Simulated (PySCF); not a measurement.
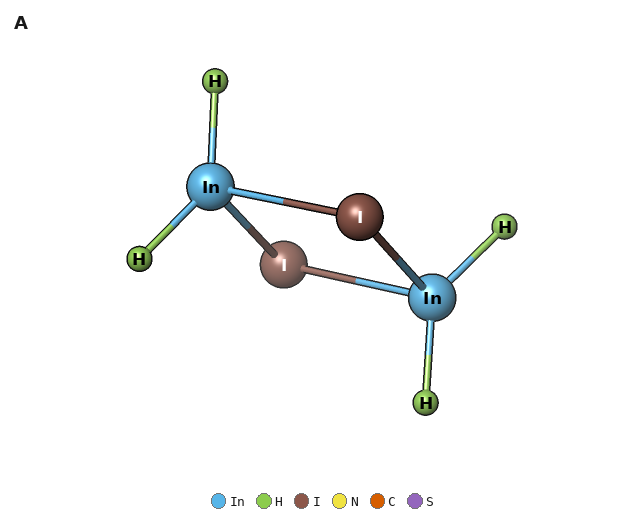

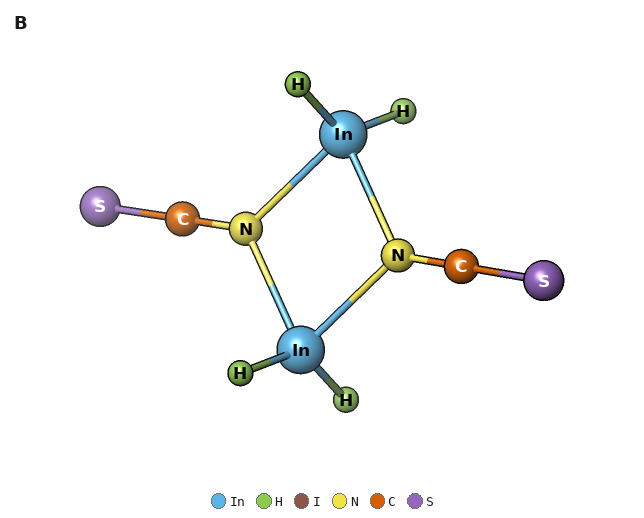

Two related species, optimised with PBE0-D3(BJ)/def2-SVP; properties computed with PySCF 2.14.0. Both: charge 0, singlet.

> Identify both.

A is (H2In-mu-I)2, B is (H2In-mu-NCS)2.

Compare them. With PBE0/def2-SVPD, core potentials on I, In: dipole moment (D), HOMO–LUMO gap (eV), HOMO energy (Kohn–Sham orbital) (eV), lowest vertical singlet excitation (eV), mean static polarisability (bohr³).

```
                               quantity      A      B
                      dipole moment (D)   0.04   0.01
                     HOMO–LUMO gap (eV)   6.00   5.68
   HOMO energy (Kohn–Sham orbital) (eV)  −7.57  −7.59
lowest vertical singlet excitation (eV)   4.88   4.31
     mean static polarisability (bohr³)  151.4  165.1
```

Each is one conformer, and no frequency run is at hand to confirm it as a minimum.

Time and hardware: 4 timed runs behind this (inputs of 8 to 12 atoms) took 2 to 6.6 min of wall time each, on one thread of Arm Neoverse V1. The hosts were shared with other jobs, which can slow a run.
